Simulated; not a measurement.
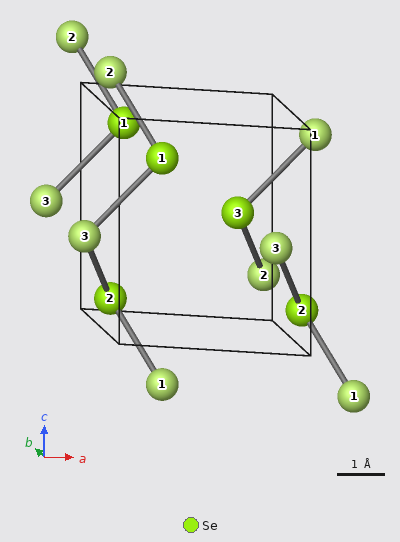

**Figure 1.** The structure (ball-and-stick view of the cell of the calculation, seen slightly off an axis; neighbours outside the cell are drawn fainter; atoms are numbered from 1 in the order of the input). Near neighbours in the crystal (not all of them lie inside the picture): Se has 2 Se at 2.37 Å.

# Single-point calculation, with input and output: Se

System: Se (P3₁21, 3 atoms in the cell).
Method: DFT r2SCAN, scalar-relativistic, plane waves, PAW, no spin polarisation.

It belongs to a series of runs on one base structure; here: bands on a fine mesh, Fermi surface. Figures and captions count atoms from 1; the log counts them from 0 in places.

**Log**
```
Engine: dft, x86_64-unknown-linux-gnu
Pseudopotentials: kind: paw
Pseudopotential: Se, paw, valence charge 16, recommended cutoff 500 eV (meta_gga), Se.paw
Functional definition: r2SCAN
  parameter k0 = 0.174
  parameter k1 = 0.065
  parameter a1 = 4.9479
  exchange = r2scan_x(k0 = k0, k1 = k1, a1 = a1)
  correlation = r2scan_c
Crystal: 3 atoms, lattice volume = 81.782 Å³
Basis set: ecut = 500 eV, 2017 PW (Γ), exchange–correlation on 128×128×160 points (64 copies of the dense FFT grid, shifted against one another)
Bands: 29, of which v1, the nominal top of the filled ones, is band 24 counted from 1 (23 counted from 0)
Symmetry: 6 space group operations
Space group: P3121 (ITA 152), of the structure as read, at distance tolerance 4.3e-5 Å
k-points: 94 of 800 (time reversal used)
Non-local potential: Se, projectors of the file, l = 0: 2, l = 1: 2, l = 2: 3, l = 3: 1
PAW form: soft (Blöchl's): semilocal exchange-correlation on the pseudo side does not see the compensation charge
PAW frozen core: Se, regenerated for the run's functional (the file was generated under x = pbe(κ = 0.804, μ = 0.2195149727645171), c = pbe(β = 0.06672455060314922))
PAW one-centre angular grid: Se, 590 points (default); XC on 160 Gauss nodes
Initial density: superposition of atomic densities (neutral atoms: chi_scale 0, normalization atom), corrected by the library's trained network
Initial wavefunctions: pseudopotential atomic-orbital guess
Functional: x = r2scan, c = r2scan; τ floored in thin density (d = 2e-4 eV/Å³)
SCF iter   1: F=—  HF=-16434.353219 eV  |F-HF|=—  |Δ(HF+E_count)|=         —  Δρ=2.99e-3  dr2=4.83e-3  dr2_τ=9.12e-3  ethr=1.77e-3  ⟨swp⟩=5.9  Hψ=11422  notcnv=0
preconditioner: auto → Resta (q_TF=auto, 2.496 Å⁻¹)  ε∞=3.5  [insulator: Δε(μ)=1.359 eV  Ē_g=11.025 eV  σ=0.050 eV  W_gap=1.00  n_scr=20 (ndim 8)  ℏωp=17.4 eV  f_vac=0.096  D(μ)=0.00/eV (n_scr^D=0)  ε∞_Penn≈3.5]
SCF iter   2: F=—  HF=-16434.362435 eV  |F-HF|=—  |Δ(HF+E_count)|=   9.22e-3  Δρ=1.89e-3  dr2=1.73e-3  dr2_τ=3.87e-5  ethr=1.01e-5  ⟨swp⟩=2.0  Hψ=6110  notcnv=0  defer=94
SCF iter   3: F=—  HF=-16434.363068 eV  |F-HF|=—  |Δ(HF+E_count)|=   6.33e-4  Δρ=7.76e-4  dr2=3.19e-4  dr2_τ=6.59e-6  ethr=3.60e-6  ⟨swp⟩=2.0  Hψ=3350  notcnv=0  defer=94
SCF iter   4: F=—  HF=-16434.363241 eV  |F-HF|=—  |Δ(HF+E_count)|=   1.73e-4  Δρ=1.13e-4  dr2=1.08e-5  dr2_τ=3.51e-7  ethr=6.65e-7  ⟨swp⟩=2.0  Hψ=3478  notcnv=0  defer=94
SCF iter   5: F=—  HF=-16434.363248 eV  |F-HF|=—  |Δ(HF+E_count)|=   7.32e-6  Δρ=1.99e-5  dr2=3.36e-7  dr2_τ=9.42e-9  ethr=2.24e-8  ⟨swp⟩=2.0  Hψ=3478  notcnv=0  defer=94
SCF iter   6: F=—  HF=-16434.363248 eV  |F-HF|=—  |Δ(HF+E_count)|=   4.92e-7  Δρ=3.31e-6  dr2=6.41e-9  dr2_τ=2.44e-10  ethr=7.00e-10  ⟨swp⟩=3.0  Hψ=4888  notcnv=0  defer=94
SCF iter   7: F=—  HF=-16434.363248 eV  |F-HF|=—  |Δ(HF+E_count)|=   8.03e-9  Δρ=7.38e-7  dr2=4.28e-10  dr2_τ=1.26e-11  ethr=1.33e-11  ⟨swp⟩=3.0  Hψ=4888  notcnv=0  defer=94
SCF iter   8: F=—  HF=-16434.363248 eV  |F-HF|=—  |Δ(HF+E_count)|=  4.47e-10  Δρ=1.32e-7  dr2=1.75e-11  dr2_τ=7.15e-13  ethr=1.00e-12  ⟨swp⟩=2.0  Hψ=4888  notcnv=0  defer=94
SCF iter   9: F=-16434.363248 eV  HF=-16434.363248 eV  |F-HF|=1.09e-11  |Δ(HF+E_count)|=  7.28e-12  Δρ=2.15e-8  dr2=3.33e-13  dr2_τ=6.70e-15  ethr=1.00e-12  ⟨swp⟩=9.2  Hψ=12323  notcnv=0
SCF 1 converged in 9 iterations: F = -16434.363248 eV  dr2 = 3.33e-13
  greatest PAW one-centre occupation: 1.000 electrons in one spin orbital (limit 2), on the Se atom at site 0 (counted from 0), in its partial waves of l = 2
```

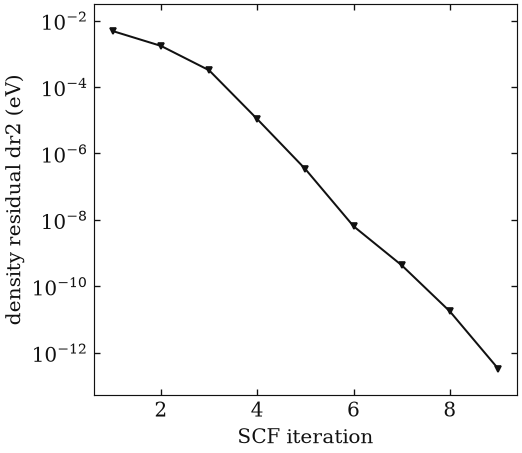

**Figure 2.** Convergence of the self-consistent field: density residual dr2 against the SCF iteration. The residual falls at every step.

```
NSCF: frozen V_eff on 315 k-points
SCF converged after 9 iterations
Free energy (F): -16434.363248 eV
Harris-Foulkes:  -16434.363248 eV  (|F-HF|=1.09e-11)
Internal energy: -16434.363248 eV  (E = F + TS)
E sigma→0 (E₀):  -16434.363248 eV
Fermi energy:    7.322496 eV
--- Per-component energies (eV) ---
  E_band       = -1269.544869
  E_kinetic    = 352.089264
  E_local      = -7738.546289  (includes V_loc(G=0)·N_el)
  E_nonlocal   = -1781.804847
  E_hartree    = 3790.871323
  E_xc         = -292.734555
  E_vxc        = -314.895257  (∫ρ·V_xc dr)
  E_paw        = -5777.368445  (= ΣΔE_a)
  E_vpaw       = 616.030633  (= ΣTr[D̂ρ^β])
  E_aug_tail   = -0.000628  (compensation charges beyond the density's cutoff)
  E_vtau       = 15.839582  (kinetic-family band-sum trace: ∫τ·v_τ [+ j·A + Jᵃ·Aᵃ] dr)
  E_ewald      = -4981.574760
  E_core_change = -5.294311  (= ΣΔE_core)
  E_smearing   = -0.000000  (= −TS)
  E_closure    = -0.000000  (closes the sum)
  Σ components = -16434.363248   (vs F -16434.363248, Δ=0.00e0)
--- Forces (eV/Å), atoms counted from 1 ---
  atom   1  Se     0.05315371     0.00000000    -0.00000000
  atom   2  Se    -0.02657686     0.04603247     0.00000000
  atom   3  Se    -0.02657686    -0.04603247    -0.00000000
  max |Σ_I F_I| component: 1.73e-17 eV/Å
--- Stress (GPa, compression-positive) ---
        1.056543       0.000000       0.000000
        0.000000       1.056543       0.000000
        0.000000       0.000000       1.913592
  P = ⅓ Tr σ = 1.3422 GPa (13.422 kbar)
--- Band table (eV; the first three rows and the last of 94) ---
  k-point 0: bands = ["-42.5340", "-42.5340", "-42.4913", "-42.4849", "-42.4849", "-42.4356", "-42.3037", "-42.2982", "-42.2982", "-42.2498", "-42.2498", "-42.2462", "-42.2210", "-42.1931", "-42.1931", "-9.8569", "-5.5058", "-5.5058", "2.6448", "2.6448", "2.7402", "4.4711", "4.4711", "6.1539", "8.7558", "8.7558", "9.0197", "13.4307", "13.5743"]
  k-point 1: bands = ["-42.5426", "-42.5243", "-42.4917", "-42.4878", "-42.4810", "-42.4376", "-42.3037", "-42.2996", "-42.2968", "-42.2507", "-42.2490", "-42.2463", "-42.2201", "-42.1962", "-42.1907", "-9.7787", "-6.3848", "-4.6431", "2.3496", "2.7803", "2.8471", "4.4711", "4.6433", "6.0370", "8.6039", "8.6392", "8.8767", "13.6992", "13.7985"]
  k-point 2: bands = ["-42.5492", "-42.5146", "-42.4931", "-42.4899", "-42.4757", "-42.4431", "-42.3035", "-42.3008", "-42.2957", "-42.2514", "-42.2482", "-42.2464", "-42.2174", "-42.2000", "-42.1890", "-9.5455", "-7.2245", "-3.8750", "1.9902", "2.8864", "2.9874", "4.5915", "4.9531", "5.7328", "8.3392", "8.3539", "8.5695", "13.8668", "14.3214"]
  k-point 93: bands = ["-42.5547", "-42.4995", "-42.4995", "-42.4915", "-42.4603", "-42.4603", "-42.3027", "-42.3026", "-42.2944", "-42.2525", "-42.2468", "-42.2468", "-42.2102", "-42.2101", "-42.1859", "-8.2322", "-8.1924", "-4.3171", "0.6470", "1.5147", "1.5814", "5.5406", "6.2085", "6.4012", "8.0047", "9.5294", "9.6685", "13.6599", "15.1337"]
--- Fermi surface from the table of eigenstates not read: on its mesh, or on one of the eight of every second point, the electrons fill whole bands (an insulator's do; a metal wants a denser output.eigenstates.nscf_kmesh) ---
```

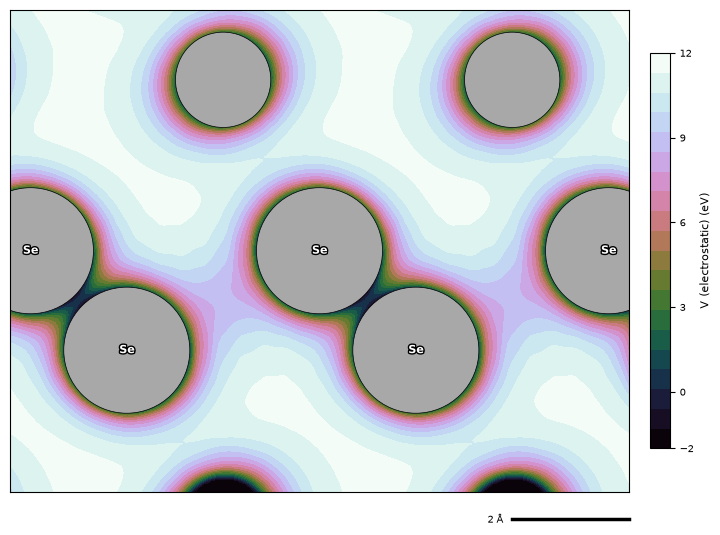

**Figure 3.** Electrostatic potential energy of an electron on the (110) plane of the conventional cell. Grey discs, where drawn, cover atomic cores. Atoms in the plane: Se. Outside the cores the potential energy rises away from the atoms and is highest about 2.3 Å from the nearest atoms; outside the discs it spans about 13 eV, and its zero is arbitrary. In a PAW calculation such maps are meaningful between the atoms, not at the nuclei.

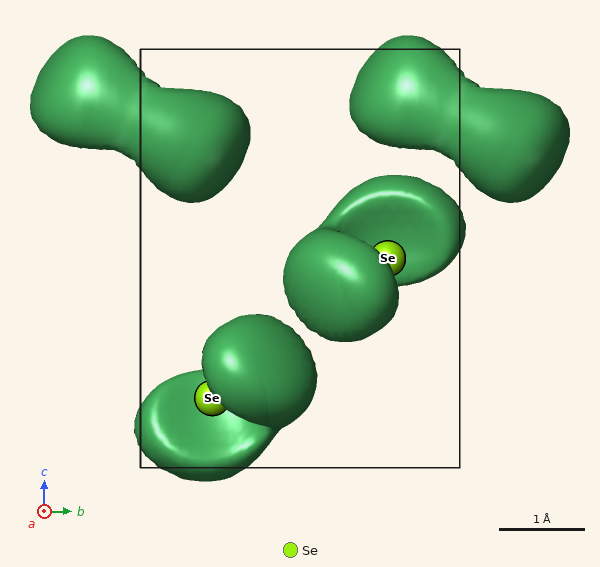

**Figure 4.** Isosurface of the electron localisation function at 0.8 (green), seen along the a axis. Core shells and regions of very low density are left out. Sticks mark near contacts. The outline is the cell set on symmetry axes. Values along the shortest contacts: Se–Se (2.37 Å): the ELF peaks at about 0.70 between the atoms.

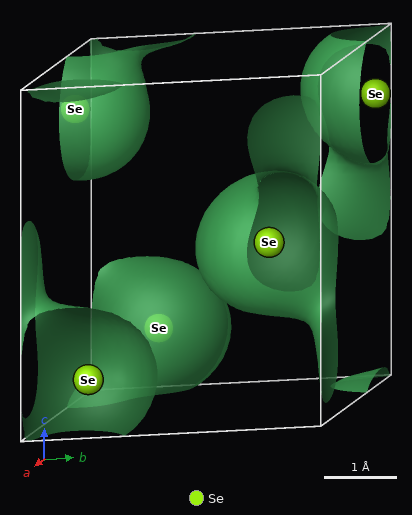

**Figure 5.** Isosurface of the valence electron density at 0.5 e/Å³ (green), seen slightly off an axis. Sticks mark near contacts. The outline is the cell set on symmetry axes. At this value the density is joined into chains; it holds about 80 % of the electrons treated as valence. On the grid the lowest density along these lines, outside the cores, is 0.66 e/Å³ (Se–Se, 2.37 Å).

The run was set up as follows.

**Input file**
```yaml
crystal:
  lattice:
    - [4.366199907, 0.0, 0.0]
    - [-2.1830999535, 3.7812400374, 0.0]
    - [0.0, 0.0, 4.9535998944]
  atoms:
    - { symbol: Se, position: [0.2254, 0.0, 0.8333333333] }
    - { symbol: Se, position: [0.0, 0.2254, 0.1666666667] }
    - { symbol: Se, position: [0.7746, 0.7746, 0.5] }
basis:
  ecutwfc: 500
  ecutrho_ratio: 4
kpoints:
  mp_grid: { grid: [10, 10, 8] }
hamiltonian:
  xc: r2scan
scf:
  occupations: { method: gaussian, width: 0.05 }
output:
  forces: true
  stress: true
  eigenvalues: true
  eigenstates:
    nscf_kmesh: { grid: [16, 16, 12] }
    de_dk: true
    e_range: [-2.5, 3.863131126544]
  write_density: true
  write_potential: true
  elf: true
  volumetric_format: npy
```

Launched with:
```bash
dft run input.yaml --threads 4 --pin off --max-ram 9216MiB --backend cpu --events-out ev --progress --plain --runs-dir out
```

**Key numbers**

| quantity | value |
| --- | --- |
| outcome | converged |
| space group (tolerance 0.01 Å) | P3₁21 (152) |
| electrons treated | 48 |
| free energy | −16434.3632 eV |
| Fermi energy | 7.322 eV |
| gap on the k-point mesh | 1.36 eV |
| pressure | 1.34 GPa |
| largest force (length of the vector) | 0.053 eV/Å |
| hardware | 4 threads of Intel Xeon @ 2.50GHz (Skylake/Cascade Lake), 189 GiB of memory available, shared host |
| wall time | 57 s (CPU time 3.6 min) |
| peak memory | 0.92 GiB |
